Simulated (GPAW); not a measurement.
# Eigenchannels: CN in line between two Ta chains

The transmission of CN in line between two Ta chains is taken apart here into eigenchannels, independent ways through the junction (PBE in GPAW, DZP basis). They are numbered by size at each energy, so that one number can stand for different waves at different energies. The atoms stand where they were built, without relaxation. Spin–orbit coupling is left out. Both spins are treated alike.

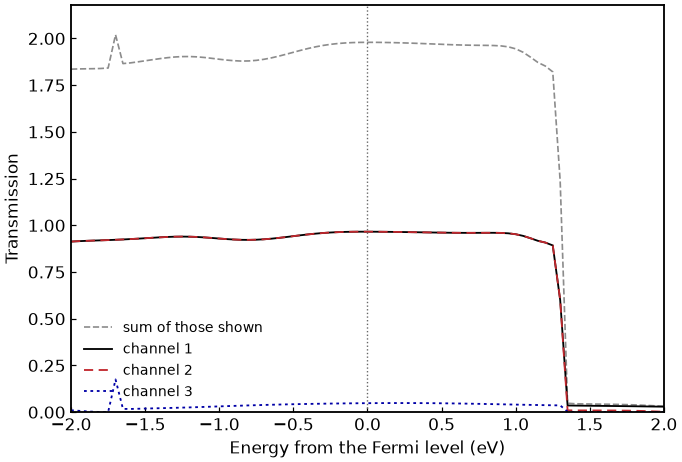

At the Fermi level channel 1, channel 2 and channel 3 pass 0.97, 0.97 and 0.05 of an electron wave for each spin. In this window channel 2 passes more than a tenth only up to 1.30 eV. The leads are straight, evenly spaced chains, which a free chain of such atoms needn't be.

Values given without a source come from calculations.

Measured cost: 5 min on 1 thread of Arm Neoverse V2, shared host (GPAW, transmission, PBE, LCAO, Ta14CN, 16 atoms, k-mesh 1×1×2, basis dzp, transverse mesh 1×1).
